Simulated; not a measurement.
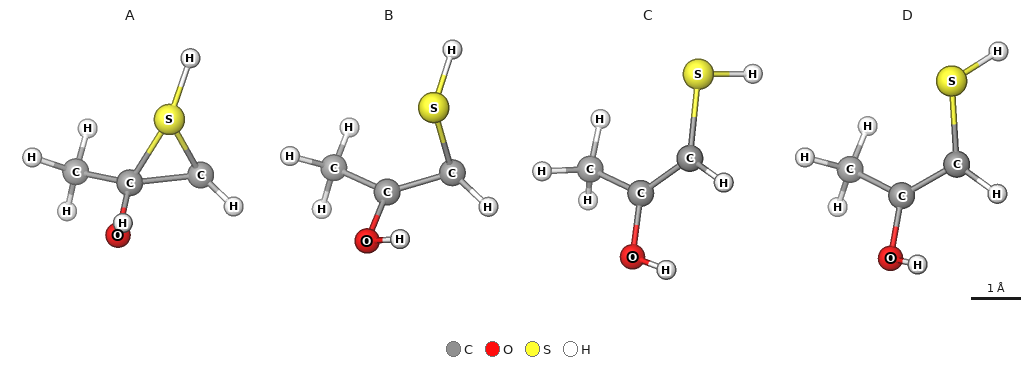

4 geometries from one relaxation of C3H6OS, in shuffled order. A ball-and-stick model, seen at a tilt.

The run was meant to prepare an end point of a later path (hydrogen shift) calculation, from a guessed geometry; whether the relaxed structure still is that end point isn't judged here.

Level of theory: RKS PBE/def2-SVP. (no spin polarisation; force threshold 0.02 eV/Å; at most 50 steps)

Order the frames from highest to lowest energy.

Answer. A, B, D, C. They are steps 0, 4, 8, 17, at +4.919 eV, +2.012 eV, +0.336 eV relative to the last. An H atom moves most after the best rigid fit: 1.68 Å. By element the largest moves are H 1.68 Å, C 1.25 Å, S 1.01 Å, O 0.65 Å. Some distances before and after: O–S 2.635 → 4.040 Å, C–S 1.718 → 2.775 Å, C–S 2.787 → 3.254 Å, C–C 1.539 → 1.363 Å. Bonds break: C–S (1.72 → 2.77 Å). Bond angles that change, for instance: C–C–S 62.6° → 124.0°, C–S–H 129.3° → 98.6°, O–C–C 114.1° → 121.9°. Over 16 accepted moves (17 points after the start) the energy falls by 4.919 eV. The largest force component goes from 5.7 to 0.0057 eV/Å. The line search rejected the trial step at point 12 of the run, counted from 0.

Cost: the PBE/def2-SVP relaxation behind this (11 atoms in its input) took 63 s of wall time on 2 threads of Arm Neoverse N1, with a peak memory of 0.15 GiB. Command: `dft run input.yaml --threads 2 --pin off --max-ram 3072MiB --backend cpu --events-out ev --progress --plain --runs-dir out`. The host was shared with other jobs. The program was a development build.
